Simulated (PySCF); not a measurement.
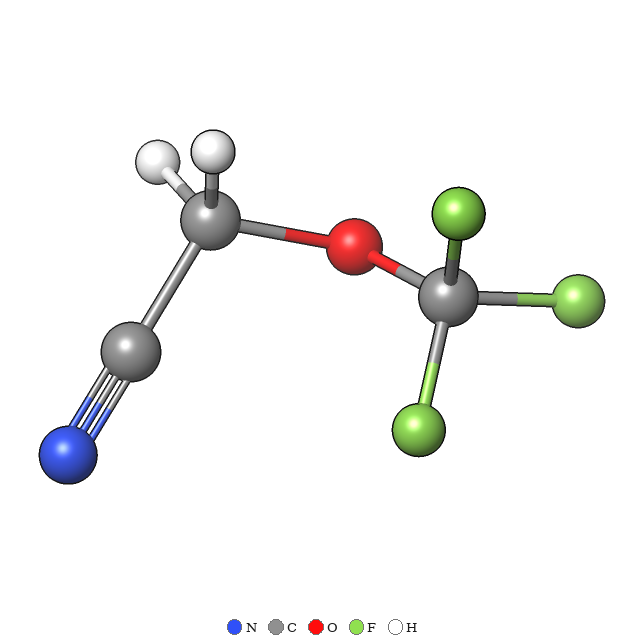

The geometry was computed by an optimisation with GFN2-xTB. No frequency run is at hand to confirm it as a minimum. Properties computed with CAM-B3LYP/def2-SVPD, gas phase (PySCF 2.14.0). Excitations: vertical, linear response.

Predict the main results.

The species is C₃H₂F₃NO (`N#CCOC(F)(F)F`).
- dipole moment: 3.53 D
- HOMO energy (Kohn–Sham orbital): −11.74 eV
- LUMO energy (Kohn–Sham orbital): 0.40 eV
- HOMO–LUMO gap: 12.14 eV
- mean static polarisability: 46.0 bohr³
- lowest vertical singlet excitation: 7.35 eV
- its oscillator strength: 0.001
- brightest of the 8 lowest singlets: 9.72 eV
- its oscillator strength: 0.04

Cost: the TDDFT CAM-B3LYP/def2-SVPD run behind this (10 atoms in its input) took 36 s of wall time on one thread (processor not recorded).
